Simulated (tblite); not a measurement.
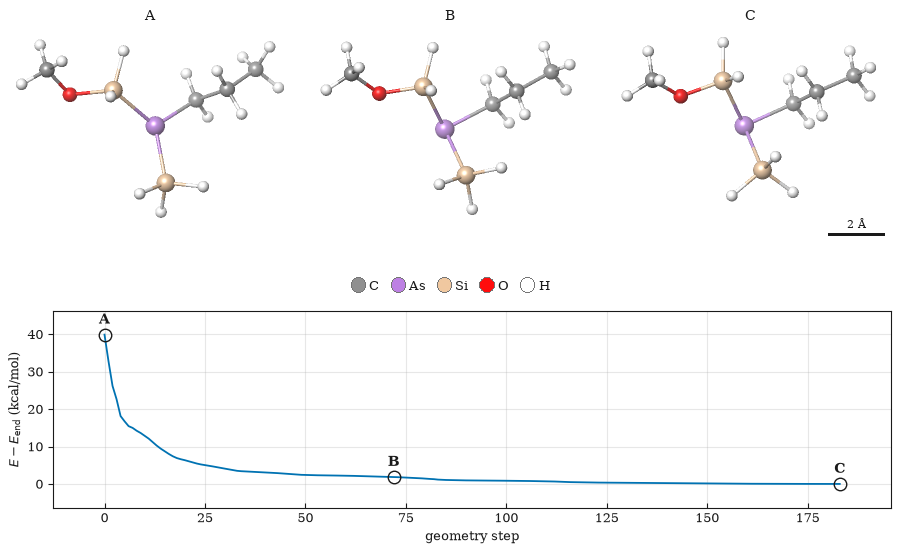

Frames of a relaxation of C$_{4}$H$_{15}$AsOSi$_{2}$, marked on the history of the run. The picture is a ball-and-stick view, seen at a tilt.

Method: GFN2-xTB geometry optimisation, gas phase (tblite 0.8.0). 

Question: Describe the path.

Answer: An H atom moves most after the best rigid fit: 1.64 Å. By element the largest moves are H 1.64 Å, As 0.84 Å, Si 0.65 Å, C 0.60 Å, O 0.54 Å. Near-neighbour distances that change, for instance: O–Si 1.720 → 1.630 Å, As–C 1.917 → 1.994 Å, As–Si 2.267 → 2.328 Å, H–Si 1.439 → 1.480 Å. Among the angles between lasting bonds that change: C–As–Si 118.0° → 99.3°, Si–O–C 106.4° → 125.1°, C–As–Si 115.9° → 98.2°. Among other motions, groups turn about C–O by about 50°, C–C by about 35°. The energy falls by 39.9 kcal/mol in 183 geometry steps. From step 0 to 72: H atoms move most (0.81 Å), energy −38.0 kcal/mol. From step 72 to 183: an H atom moves most (1.22 Å), energy −1.86 kcal/mol.

The GFN2-xTB geometry optimisation behind this (23 atoms in its input) needed 3.8 s of wall time on one thread of Arm Neoverse N1, with a peak memory of 0.18 GiB. The host was shared with other jobs, which can slow a run.
